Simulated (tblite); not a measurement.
## C7H9O: geometry relaxation

The run: geometry relaxation of C7H9O, multiplicity 2. Method and program: GFN2-xTB geometry optimisation, gas phase (tblite 0.8.0).

It belongs to a series of runs on one base structure; here: H removed from sp3 C.

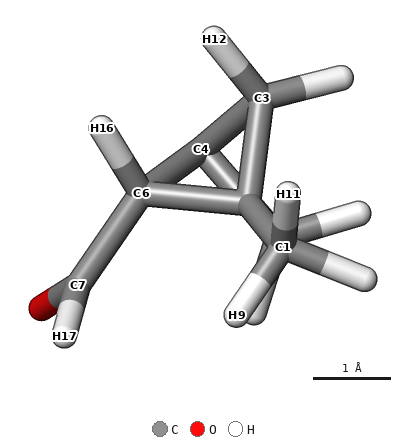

Fig. 1: The starting structure (stick view, seen at a tilt; atoms are numbered from 1 in the order of the input).

## Key numbers

```tsv
quantity	value
outcome	converged
total energy	−638.7935 eV
hardware	1 CPU thread, shared host
wall time	0.73 s
peak memory	0.18 GiB
```

## The input
```
{"job": {"kind": "relax", "xc": "GFN2-xTB", "basis": "xTB"}, "charge": 0, "multiplicity": 2}
C     -1.301900    -0.994400    -0.587900
C     -0.439300     0.011100    -0.187200
C     -0.398800     1.446500    -0.559500
C      0.751400     1.374500     0.449800
C     -0.278600     0.526800     1.227600
C      1.032400     0.081800    -0.311300
C      1.879800    -0.923900     0.338100
O      2.734900    -0.654600     1.196800
H     -0.861600    -2.021300    -0.474200
H     -2.241900    -1.031800     0.062100
H     -1.684800    -0.921500    -1.624700
H      0.015300     1.673500    -1.536900
H     -1.236600     2.061500    -0.180500
H     -1.174300     1.120800     1.497000
H      0.138500    -0.127100     1.979500
H      1.332500     0.364500    -1.338200
H      1.726000    -1.974500     0.039600
```

The first line tells a small driver script what to run in tblite; the rest is the geometry in Å.

Launch command:
```bash
OMP_NUM_THREADS=1 python <driver script> task.json out
```

## Output
```
step      E/eV     max force
  0    -637.21319    5.931
  1    -637.95484    4.113
  2    -638.11184    2.952
  3    -638.25579    1.204
  4    -638.39385    0.934
  5    -638.46434    0.924
  6    -638.50777    0.499
  7    -638.52739    0.322
  8    -638.54219    0.294
  9    -638.55022    0.263
 10    -638.55712    0.257
 11    -638.56391    0.223
 12    -638.56991    0.216
 13    -638.57329    0.138
 14    -638.57520    0.105
 15    -638.57677    0.125
 16    -638.57850    0.130
 17    -638.58042    0.130
 18    -638.58273    0.118
 19    -638.58584    0.154
 20    -638.58981    0.179
 21    -638.59373    0.151
 22    -638.59706    0.125
 23    -638.60012    0.132
 24    -638.60292    0.163
 25    -638.60609    0.174
 26    -638.60950    0.156
 27    -638.61294    0.137
 28    -638.61628    0.143
 29    -638.62003    0.137
 30    -638.62519    0.185
 31    -638.63177    0.214
 32    -638.62997    1.081
 33    -638.64496    0.359
 34    -638.65320    0.201
 35    -638.66295    0.224
 36    -638.67865    0.755
 37    -638.68495    0.209
 38    -638.69062    0.185
 39    -638.69913    0.494
 40    -638.70252    0.171
 41    -638.70553    0.170
 42    -638.71236    0.243
 43    -638.71595    0.223
 44    -638.72555    0.340
 45    -638.73271    0.201
 46    -638.72954    0.788
 47    -638.73966    0.140
 48    -638.74196    0.111
 49    -638.74688    0.447
 50    -638.74936    0.148
 51    -638.75162    0.133
 52    -638.75475    0.166
 53    -638.75549    0.136
 54    -638.75676    0.101
 55    -638.75813    0.094
 56    -638.75958    0.125
 57    -638.76093    0.147
 58    -638.76213    0.134
 59    -638.76343    0.085
 60    -638.76454    0.130
 61    -638.76536    0.122
 62    -638.76586    0.131
 63    -638.76636    0.079
 64    -638.76697    0.092
 65    -638.76791    0.086
 66    -638.76895    0.114
 67    -638.77020    0.092
 68    -638.77143    0.159
 69    -638.77313    0.137
 70    -638.77478    0.234
 71    -638.77714    0.150
 72    -638.77875    0.152
 73    -638.78106    0.110
 74    -638.78048    0.527
 75    -638.78365    0.118
 76    -638.78480    0.083
 77    -638.78675    0.181
 78    -638.78740    0.142
 79    -638.78887    0.090
 80    -638.78986    0.124
 81    -638.79012    0.126
 82    -638.79043    0.042
 83    -638.79061    0.050
 84    -638.79084    0.055
 85    -638.79103    0.043
 86    -638.79119    0.025
 87    -638.79131    0.027
 88    -638.79141    0.027
 89    -638.79152    0.034
 90    -638.79164    0.040
 91    -638.79174    0.045
 92    -638.79183    0.048
 93    -638.79194    0.049
 94    -638.79208    0.044
 95    -638.79225    0.038
 96    -638.79240    0.028
 97    -638.79251    0.032
 98    -638.79259    0.028
 99    -638.79271    0.032
100    -638.79290    0.031
101    -638.79310    0.033
102    -638.79323    0.021
103    -638.79329    0.018
104    -638.79332    0.015
105    -638.79337    0.012
106    -638.79342    0.016
107    -638.79346    0.013
108    -638.79348    0.010
109    -638.79349    0.009
```

## Trajectory as extended XYZ (Å, eV, eV/Å), 6 of the 110 frames kept, from step=0 to step=109
```
17
Properties=species:S:1:pos:R:3:forces:R:3 step=0 energy=-637.21319
C    -1.3019   -0.9944   -0.5879   -3.9980  -4.3020  -0.8270
C    -0.4393    0.0111   -0.1872    2.1600   2.9760   1.8080
C    -0.3988    1.4465   -0.5595   -0.7420   3.4260  -1.0120
C     0.7514    1.3745    0.4498   -2.3210  -1.9390  -0.3420
C    -0.2786    0.5268    1.2276   -0.4400   0.7160   2.1040
C     1.0324    0.0818   -0.3113    3.4290  -0.3160  -1.1830
C     1.8798   -0.9239    0.3381    2.5550   0.2900   2.0330
O     2.7349   -0.6546    1.1968   -1.8800  -0.7410  -1.9030
H    -0.8616   -2.0213   -0.4742   -0.2110   0.7930  -0.1390
H    -2.2419   -1.0318    0.0621    0.9970   0.1790  -0.6800
H    -1.6848   -0.9215   -1.6247    0.3990   0.0970   0.3530
H     0.0153    1.6735   -1.5369   -0.8660   0.4570  -0.5140
H    -1.2366    2.0615   -0.1805    0.1940   0.0060  -0.9100
H    -1.1743    1.1208    1.4970    0.4870  -0.5630   0.8290
H     0.1385   -0.1271    1.9795   -0.2980  -0.1290   0.3750
H     1.3325    0.3645   -1.3382    0.6030  -0.9050   0.0770
H     1.7260   -1.9745    0.0396   -0.0680  -0.0450  -0.0700
17
Properties=species:S:1:pos:R:3:forces:R:3 step=22 energy=-638.59706
C    -1.3513   -1.0243   -0.6110    0.0700   0.0020   0.0270
C    -0.4281    0.0724   -0.1223    0.0020   0.0610  -0.0200
C    -0.4795    1.5284   -0.6138   -0.0340   0.0260  -0.0040
C     0.6670    1.3810    0.3906   -0.0110  -0.0610   0.0100
C    -0.2461    0.5722    1.3213   -0.0490  -0.0750   0.0140
C     1.1190    0.0875   -0.3070   -0.0300  -0.0390  -0.0130
C     1.9367   -0.9486    0.3897   -0.0380   0.0090  -0.1130
O     2.6869   -0.7954    1.3122   -0.0960   0.0450   0.0030
H    -0.8790   -1.9922   -0.4542   -0.0980  -0.0320  -0.0030
H    -2.2986   -0.9969   -0.0707    0.1170   0.0330  -0.0310
H    -1.5544   -0.8893   -1.6745    0.0580  -0.0550   0.0880
H    -0.2180    1.7030   -1.6539   -0.0190   0.0390   0.0230
H    -1.3396    2.1105   -0.3015    0.0110   0.0450  -0.0010
H    -1.0888    1.0821    1.7758   -0.0100   0.0840  -0.0560
H     0.2324   -0.0999    2.0222    0.0480  -0.0390   0.0470
H     1.4388    0.1790   -1.3491    0.0260  -0.0630   0.0660
H     1.7957   -1.9574   -0.0635    0.0540   0.0190  -0.0380
17
Properties=species:S:1:pos:R:3:forces:R:3 step=44 energy=-638.72555
C    -1.3422   -1.0365   -0.5495    0.0270   0.0160   0.0040
C    -0.4653    0.1032   -0.0951    0.1160  -0.0270   0.0010
C    -0.5051    1.5558   -0.5901   -0.0720  -0.0380  -0.0450
C     0.6844    1.3310    0.3418   -0.0870   0.1320   0.0660
C    -0.2125    0.5915    1.3378   -0.0640   0.0030  -0.0300
C     1.0840    0.0339   -0.3770    0.1540   0.0450   0.0360
C     1.9204   -0.9737    0.2924    0.0350  -0.1970   0.2750
O     2.1226   -1.0866    1.4830   -0.0410  -0.0160  -0.2530
H    -0.9971   -1.9501   -0.0642   -0.1290   0.0030  -0.0930
H    -2.3796   -0.8456   -0.2775    0.0540  -0.0180   0.0110
H    -1.2749   -1.1467   -1.6352   -0.0060  -0.0240   0.1750
H    -0.3137    1.7420   -1.6412    0.0790  -0.0520  -0.0350
H    -1.3134    2.1753   -0.2166    0.0100  -0.0060   0.0270
H    -1.0128    1.1729    1.7824    0.0150  -0.0110   0.0750
H     0.2651   -0.0844    2.0376   -0.0680   0.0610  -0.0660
H     1.3416    0.1241   -1.4281   -0.0220   0.0320  -0.1120
H     2.3915   -1.6939   -0.4106   -0.0020   0.0970  -0.0370
17
Properties=species:S:1:pos:R:3:forces:R:3 step=65 energy=-638.76791
C    -1.3591   -1.0339   -0.4771   -0.0090  -0.0060   0.0070
C    -0.4392    0.0959   -0.0914   -0.0120  -0.0430   0.0230
C    -0.5036    1.5351   -0.6139   -0.0130  -0.0120  -0.0150
C     0.6758    1.3490    0.3421   -0.0240   0.0000  -0.0100
C    -0.2140    0.6169    1.3409    0.0200  -0.0290  -0.0320
C     1.1009    0.0427   -0.3830    0.0160   0.0420   0.0370
C     1.9439   -0.9941    0.2343    0.0130   0.0030  -0.0320
O     1.8930   -1.4187    1.3658   -0.0370   0.0000  -0.0170
H    -1.1308   -1.9144    0.1188    0.0280  -0.0220  -0.0090
H    -2.3907   -0.7421   -0.2942   -0.0270   0.0090   0.0170
H    -1.2423   -1.2733   -1.5316    0.0080  -0.0040  -0.0200
H    -0.2852    1.6951   -1.6637    0.0140   0.0200  -0.0330
H    -1.3368    2.1364   -0.2699    0.0120   0.0510   0.0220
H    -1.0334    1.1838    1.7753    0.0760  -0.0260  -0.0130
H     0.2629   -0.0474    2.0495   -0.0030   0.0060  -0.0290
H     1.3667    0.1941   -1.4295   -0.0450  -0.0320   0.0330
H     2.6847   -1.4131   -0.4823   -0.0180   0.0420   0.0730
17
Properties=species:S:1:pos:R:3:forces:R:3 step=87 energy=-638.79131
C    -1.3935   -1.0389   -0.4261    0.0010   0.0070  -0.0040
C    -0.4415    0.0852   -0.1039    0.0020   0.0010   0.0020
C    -0.5090    1.5219   -0.6422    0.0060   0.0050   0.0030
C     0.6941    1.3504    0.2877    0.0030   0.0000   0.0030
C    -0.1655    0.6257    1.3147    0.0030   0.0060   0.0010
C     1.0813    0.0205   -0.4233   -0.0020   0.0030   0.0030
C     1.9392   -0.9826    0.2295   -0.0060  -0.0050  -0.0110
O     1.6535   -1.6685    1.1827    0.0000  -0.0080   0.0170
H    -1.1373   -1.9100    0.1731    0.0110  -0.0070  -0.0240
H    -2.4130   -0.7353   -0.1973    0.0030  -0.0020   0.0120
H    -1.3265   -1.2943   -1.4817   -0.0080  -0.0100  -0.0050
H    -0.3106    1.6744   -1.6983   -0.0070  -0.0090  -0.0030
H    -1.3253    2.1395   -0.2838    0.0040   0.0070   0.0020
H    -0.9621    1.1992    1.7766   -0.0040  -0.0020  -0.0030
H     0.3247   -0.0416    2.0111    0.0010   0.0110   0.0050
H     1.3560    0.1559   -1.4689   -0.0050  -0.0020   0.0020
H     2.9285   -1.0894   -0.2598   -0.0020   0.0040   0.0000
17
Properties=species:S:1:pos:R:3:forces:R:3 step=109 energy=-638.79349
C    -1.3886   -1.0398   -0.4347    0.0030   0.0000   0.0010
C    -0.4433    0.0870   -0.1020   -0.0010   0.0000  -0.0030
C    -0.5054    1.5224   -0.6456   -0.0010  -0.0030  -0.0010
C     0.6945    1.3502    0.2882   -0.0030   0.0030  -0.0050
C    -0.1714    0.6325    1.3152    0.0000   0.0000  -0.0010
C     1.0805    0.0172   -0.4164    0.0040   0.0040   0.0010
C     1.9337   -0.9863    0.2420    0.0010  -0.0020   0.0070
O     1.6479   -1.6639    1.2014   -0.0050   0.0050  -0.0060
H    -1.0745   -1.9396    0.0894    0.0020  -0.0020   0.0040
H    -2.3985   -0.7799   -0.1241    0.0020   0.0030  -0.0010
H    -1.3812   -1.2292   -1.5065   -0.0070   0.0020   0.0010
H    -0.3055    1.6675   -1.7027    0.0000  -0.0010   0.0030
H    -1.3195    2.1457   -0.2922    0.0040  -0.0020   0.0020
H    -0.9680    1.2116    1.7700   -0.0060  -0.0050   0.0000
H     0.3143   -0.0308    2.0184    0.0030   0.0000   0.0000
H     1.3561    0.1474   -1.4622    0.0070  -0.0010  -0.0010
H     2.9219   -1.1002   -0.2481   -0.0030   0.0000  -0.0030
```

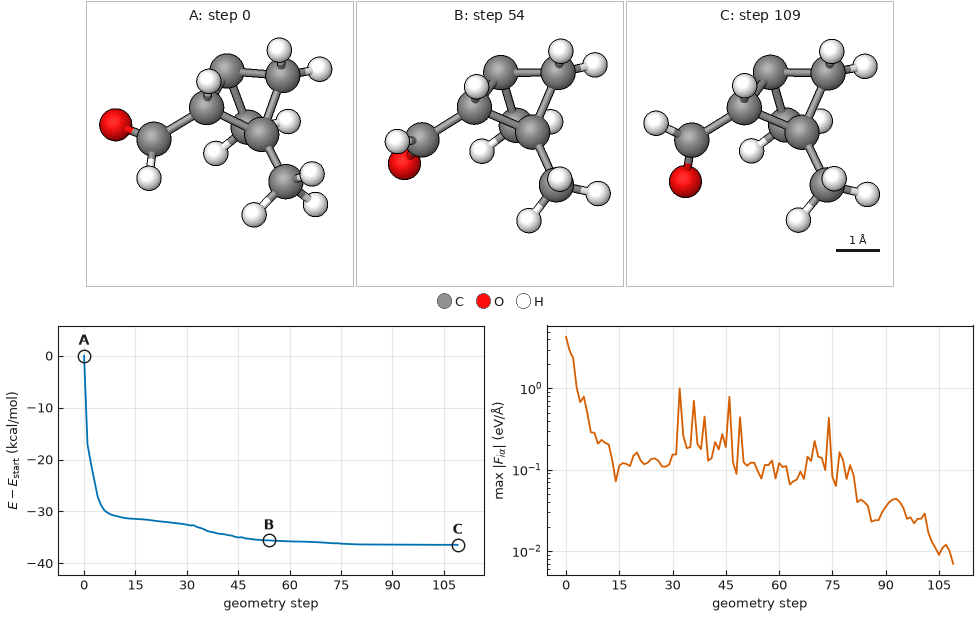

Fig. 2: Frames of the relaxation (ball-and-stick view, seen at a tilt) above the curves, on which the letters mark them (steps are counted from 0).

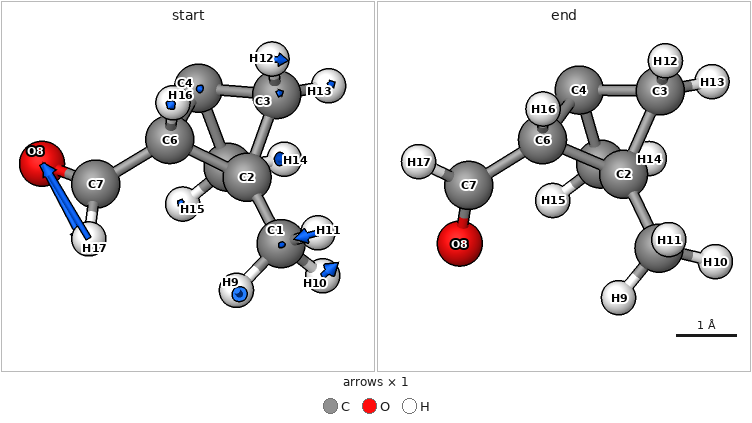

Fig. 3: Before (left) and after (right) the relaxation, at one scale (ball-and-stick view, seen at a tilt). The blue arrows give the displacements, at true length. The energy falls by 36.4 kcal/mol in 109 geometry steps. The largest force component goes from 4.3 to 0.007 eV/Å. The largest move after the best rigid fit is that of O8, 1.53 Å. Largest moves by element: O 1.53 Å, H 1.52 Å, C 0.14 Å. Among the contacts that change: C1–C2 1.384 → 1.508 Å, C2–C6 1.479 → 1.557 Å, C1–H10 1.143 → 1.088 Å, C2–C3 1.483 → 1.536 Å. Among the angles that change: C2–C6–C4 79.4° → 68.1°, C2–C3–C4 79.0° → 69.3°, C3–C4–C6 81.3° → 90.8°. (Atoms are counted from 1 in the order of the input.)

Hardware: one thread of Arm Neoverse V1. The machine was shared with other jobs.
